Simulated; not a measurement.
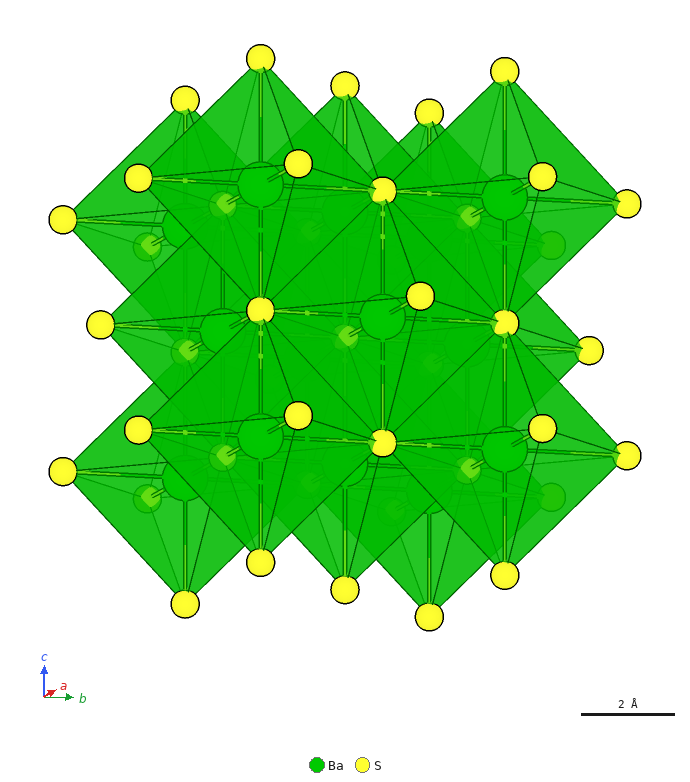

The input geometry (polyhedral view of the cell 4 times as large as that of the calculation, set on its symmetry axes, seen at an oblique angle; polyhedra are completed across the faces of the cell). An atom can appear more than once, as a periodic image.

**BaS: single-point calculation**

The run: single-point calculation of BaS (2 atoms in the cell). Method and program: DFT, LDA, all-electron datasets made for the crystal.

**Input**
```yaml
crystal:
  lattice:
    - [0.0, 2.7567322057, 2.7567322057]
    - [2.7567322057, 0.0, 2.7567322057]
    - [2.7567322057, 2.7567322057, 0.0]
  atoms:
    - { symbol: Ba, position: [0.0, 0.0, 0.0] }
    - { symbol: S, position: [0.5, 0.5, 0.5] }
kpoints:
  mp_grid: { grid: [11, 11, 11] }
scf:
  occupations: { method: fermi_dirac, width: 0.3 }
  n_extra_bands: 0
  max_iter: 80
hamiltonian:
  xc: lda
  pseudopotentials: { kind: all_electron, datasets: crystal }
output:
  forces: true
  stress: true
  eigenvalues: true
```

Machine: 1 thread of Arm Neoverse V2, 112 GiB of memory available, shared host.

Launch command:
```bash
dft run input.yaml --threads 1 --pin off --max-ram 2048MiB --backend cpu --events-out ev --progress --plain --runs-dir out
```

**The program's output**
```
Error: inconsistent input (scf.n_extra_bands, scf.occupations.method): n_bands = 8 leaves no empty band above the 8 bands per channel that the deck's 16 electrons occupy, and the occupations search for the Fermi level (a smearing at a finite width, or tetrahedra): a level found among occupied bands alone can fill a metal as an insulator; raise scf.n_extra_bands until at least 9 bands are solved (omitted, it auto-derives to 13) (see scf.n_extra_bands in the input reference)
```

**Outcome**

```json
{"quantity": "outcome", "value": "refused by the program"}
{"quantity": "space group (tolerance 0.01 Å)", "value": "Fm-3m (225)"}
```

**What went wrong**

This input holds a deliberate fault: too few bands (`scf.n_extra_bands` and `scf.occupations`). Smearing needs empty bands above the Fermi level. The program refused the input: “inconsistent input (scf.n_extra_bands, scf.occupations.method): n_bands = 8 leaves no empty band above the 8 bands per channel that the deck's 16 electrons occupy, and the occupations search for the Fermi level (a smearing at a finite width, or tetrahedra): a level found among occupied bands alone can fill a metal as an insulator …”

Time and hardware: the run behind this (2 atoms in its input) lasted 0.5 s of wall time on one thread of Arm Neoverse V2. The machine was shared, and the program was a development build.
